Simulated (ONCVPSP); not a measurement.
```
Element                 : actinium
Generator               : ONCVPSP 4.0.1
Type                    : optimised norm-conserving Vanderbilt (ONCV)
Functional              : PBE
Relativity              : scalar-relativistic
Frozen core             : [Xe] 4f14 5d10
Valence charge          : 11
Reference configuration : 6s2 6p6 6d1 7s1 (charge +1)
Partial waves           : 6s+7s: rc 2.65 bohr, ncon 4, nbas 7, qcut 4.7 1/bohr, 2 projectors; 6p: rc 3.35 bohr, ncon 4, nbas 7, qcut 6.5 1/bohr, 2 projectors, debl 0.5 Ha; 6d: rc 2.85 bohr, ncon 4, nbas 7, qcut 4.4 1/bohr, 2 projectors, debl 3.6 Ha; f scattering state at 0.04 Ha: rc 3.30 bohr, ncon 4, nbas 8, qcut 4.4 1/bohr, 2 projectors, debl 1 Ha
Local potential         : polynomial inside 1.65 bohr (lpopt 4, dvloc0 4 Ha)
Core correction         : none
```

In the p channel the program set the typed energies aside and used -0.951, 0.050 Ha. In the f channel the program set the typed energies aside and used -0.206, 0.794 Ha.

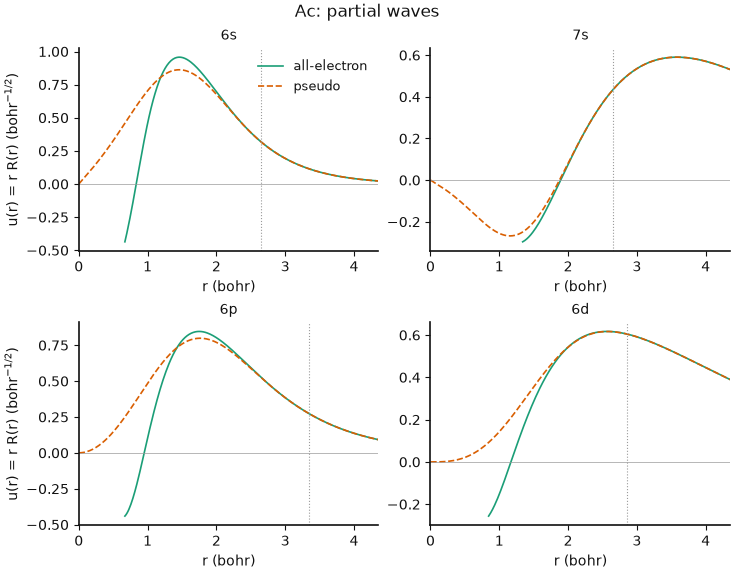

All-electron valence functions (solid) with their pseudo partners (dashed). Dotted lines mark the matching radii. The all-electron curves start outside the innermost oscillations, which aren't drawn.

Pseudo-waves: 6s has no node; 7s has a node at about 1.9 bohr; 6p has no node; 6d has no node. A node in 7s is expected, since a lower shell of the same l is also in the valence and the two must stay orthogonal.

* Cutoffs needed: 7.5 Ha and 9.3 Ha (the cutoffs at which the residual kinetic energy of the hardest occupied pseudo-wave falls to 1 and 0.1 mHa per electron)
* Ghost test: no bound ghost flagged; GHOST(+) flagged for s at 122.9 eV, p at -7.8 eV
* Largest excitation error: +13 meV (all-electron minus pseudo) for 6s2 6p6 6d0 7s0, out of 4 test configurations

Time and hardware: the ONCVPSP run behind this took 8.3 s (wall time) on one thread (processor not recorded).
